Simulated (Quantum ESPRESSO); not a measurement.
# Electron bands of 2H-WSe₂, 1 layer

2H-WSe₂, 1 layer, with a = 3.318 Å in the plane. The plot shows bands taken from a PBE calculation by Quantum ESPRESSO. Dots are the computed points. Zero is the top of the valence band.

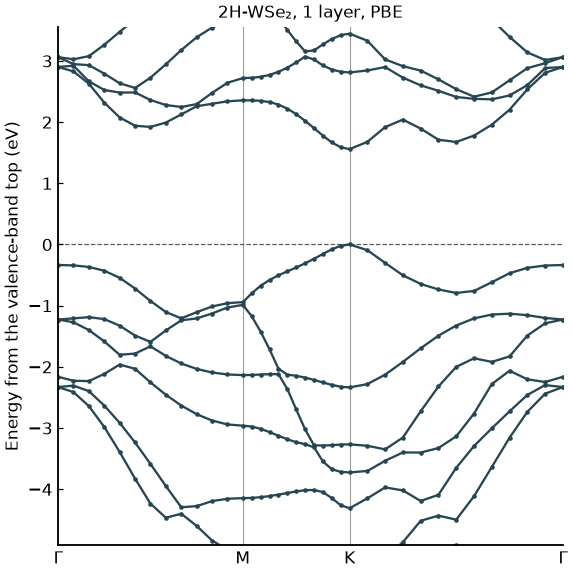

Both band edges lie at K on this path. The smallest gap on the path, 1.56 eV, is a vertical one to within 0.01 eV. PBE as a rule gives too small a gap, so the measured one is probably larger. Spin–orbit coupling is left out.

| point | highest filled (eV) | lowest empty (eV) | difference (eV) |
| --- | --- | --- | --- |
| Γ | −0.34 | 2.90 | 3.24 |
| M | −0.94 | 2.36 | 3.30 |
| K | 0.00 | 1.56 | 1.56 |

Measured cost of this study's runs, whether or not they are used above (Quantum ESPRESSO's pw.x, PBE, WSe2, 3 atoms, cutoff 40 Ry), all on 4 MPI ranks of Arm Neoverse V1, shared host:

| run | k-mesh | wall time |
| --- | --- | --- |
| SCF | 12×12×1 | 14 s |
| bands at fixed density | – | 17 s |

Each time is that of one step. Some steps read the files of earlier runs, which need not all be listed here.

[This study's Quantum ESPRESSO runs used version 7.5.]
